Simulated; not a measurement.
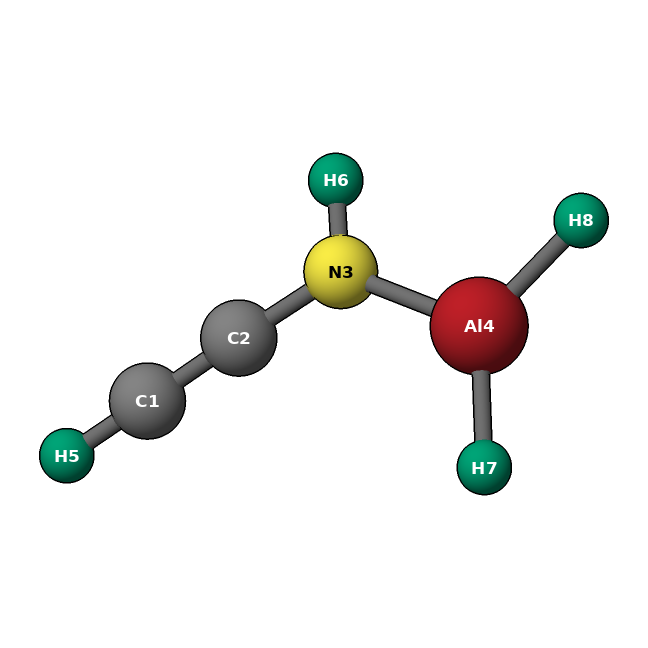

The questions are on Mulliken charges. The computed structure is the end point of a PBE-D4/def2-SVP optimisation. No frequency run is at hand to confirm it as a minimum. Level of theory: RKS PBE-D4/def2-SVP.

> Which atom carries the highest charge (most positive or least negative)?

Al4 (0.51 e).

> And the lowest?

C1 (−0.58 e).

List the Mulliken charges.

| atom | value (e) |
| --- | --- |
| C1 | −0.58 |
| C2 | 0.48 |
| N3 | −0.32 |
| Al4 | 0.51 |
| H5 | −0.01 |
| H6 | 0.17 |
| H7 | −0.12 |
| H8 | −0.14 |

Mulliken values depend strongly on the basis set and can even reverse the polarity of a bond.

Cost: the run behind this (8 atoms in its input) needed 9 s on 2 threads of Arm Neoverse V2. The host was shared, and the program was a development build.
